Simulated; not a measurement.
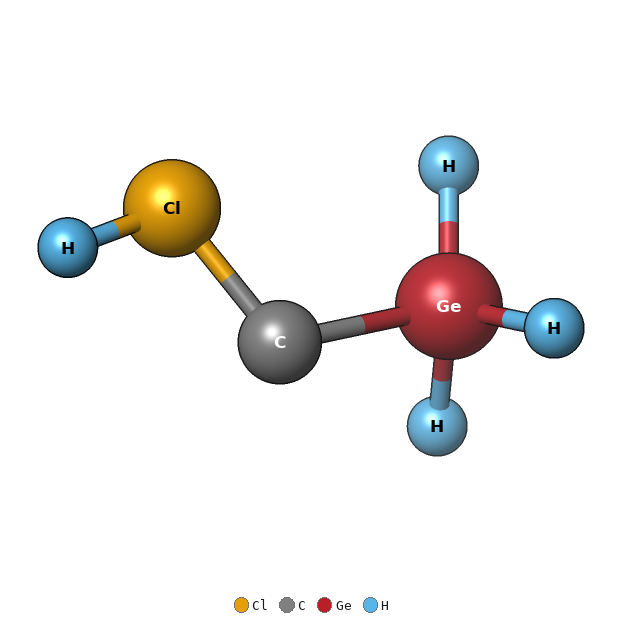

Charge +1, singlet. The computed structure is the end point of a PBE0-D4/def2-TZVP optimisation. No frequency run is at hand to confirm it as a minimum. Level of theory: RKS PBE0-D4/def2-TZVP.

Give the dispersion correction at this level.

Answer. −9.0 kJ/mol.

Timing: the PBE0-D4/def2-TZVP run behind this (7 atoms in its input) needed 29 s of wall time on 2 threads of Arm Neoverse V1. The host was shared with other jobs. The program was a development build.
